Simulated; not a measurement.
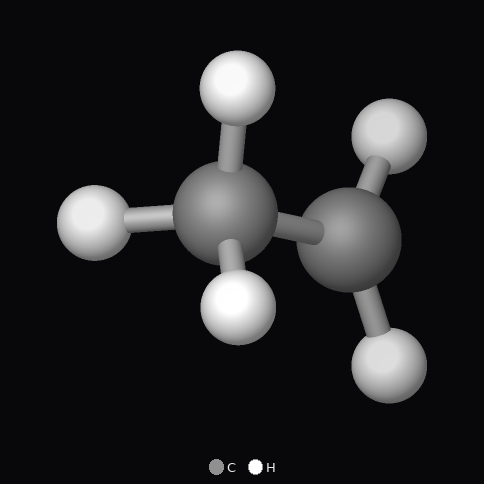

The picture shows a molecular structure as a ball-and-stick model.

State: neutral, doublet.

What is the molecular formula?

C2H5, 7 atoms: 2 carbon and 5 hydrogen.

How many sets of symmetry-equivalent atoms are there?

5: 1 C, 1 C, 2 H, 2 H, 1 H.

Describe its rings.

It has no ring.

Which point group does it belong to?

Cs.

More results for the same structure follow; atom numbers are the same in all pictures, views and colours differ. The geometry was computed by an optimisation with PBE0-D4/def2-TZVP. No frequency run is at hand to confirm it as a minimum.

### Electronic properties

No frequency run is at hand to confirm it as a minimum. Method: UKS PBE0-D4/def2-TZVPP.

What is the dispersion correction?

−4.9 kJ/mol.

Give the ⟨S²⟩ of the determinant at this level.

0.755.

Estimate the HOMO energy (Kohn–Sham orbital).

−5.93 eV.

### Dipole moment

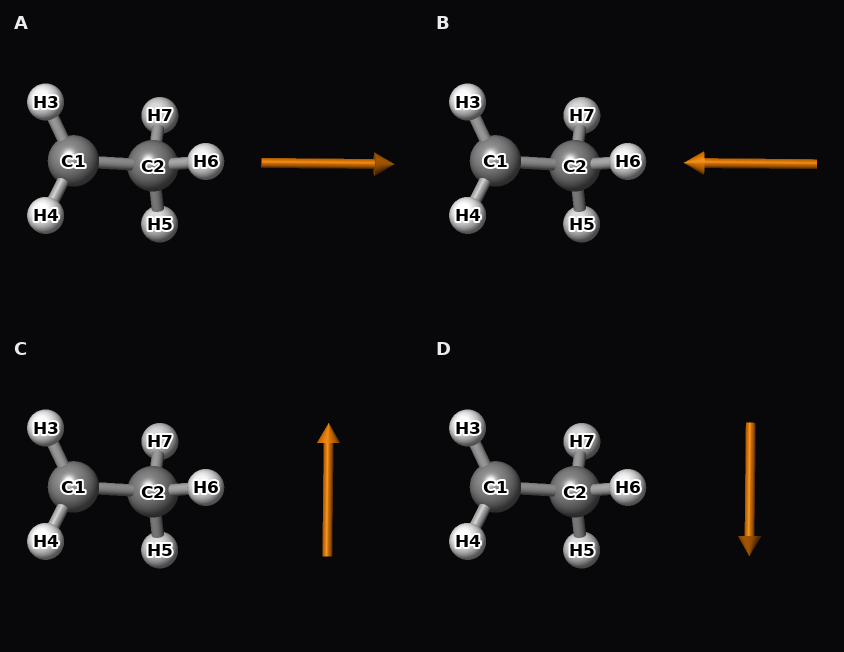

The same molecule four times, each with an arrow. No frequency run is at hand to confirm it as a minimum. Method: UKS PBE0-D4/def2-TZVP.

Which arrow points along the dipole moment, from the negative to the positive end?

A. The dipole moment is 0.30 D; it points from the side of H3, H4 to the side of H6 (the outermost atoms at the two ends).

### Charges

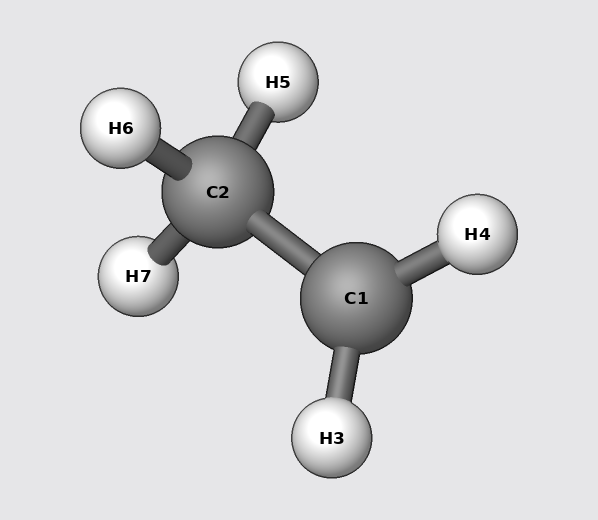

The questions are on Mulliken charges. No frequency run is at hand to confirm it as a minimum. Level of theory: UKS PBE0-D4/def2-TZVP.

Give the Mulliken charges atom by atom.

| atom | value (e) |
| --- | --- |
| C1 | −0.30 |
| C2 | −0.34 |
| H3 | 0.13 |
| H4 | 0.13 |
| H5 | 0.12 |
| H6 | 0.13 |
| H7 | 0.12 |

Mulliken values depend strongly on the basis set and can even reverse the polarity of a bond.

Wall time of the runs with 7 atoms in the input: PBE0-D4/def2-TZVPP, 1.6 s; PBE0-D4/def2-TZVP relaxation, 5.5 s. They ran on 2 threads of Intel Xeon Platinum 8488C. Launch command: `dft run in.yaml --threads 2 --pin off --events-out ev --progress --plain --max-ram 4352MiB`. The times give a sense of scale, and aren't a controlled comparison. The hosts were shared, and the program was a development build.
